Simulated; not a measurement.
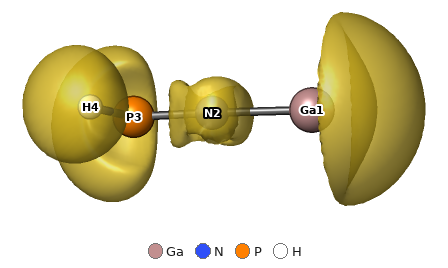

Figure 1: GaHNP. Isosurface of the electron localisation function at 0.8 (yellow), seen from one side. Only the valence region is drawn (cores and ρ < 0.01 e/Å³ removed).

Geometry: B3LYP/6-31G*.

Computed with isolated molecule in a Gaussian basis; Kohn-Sham density functional theory, functional PBE0.

Describe the localisation domains.

Answer. At this value the surface marks out one region around a hydrogen nucleus, one lobe on Ga, pointing away from the bonds (lone pairs), one lobe on P, pointing away from the bonds (lone pairs) and one region wrapped around N (its valence shell).

Values along some short contacts:
P–N (1.56 Å): the ELF peaks at about 0.85 between the atoms, as expected for a polar covalent bond. Ga–N (1.91 Å): the ELF peaks at about 0.90 in the valence shell of N, 0.6 Å from its nucleus, and is about 0.25 at the midpoint.

Time and hardware: the run behind this (4 atoms in its input) needed 4.8 s (wall time) on one thread of Arm Neoverse V2. The host was shared with other jobs. The program was a development build.
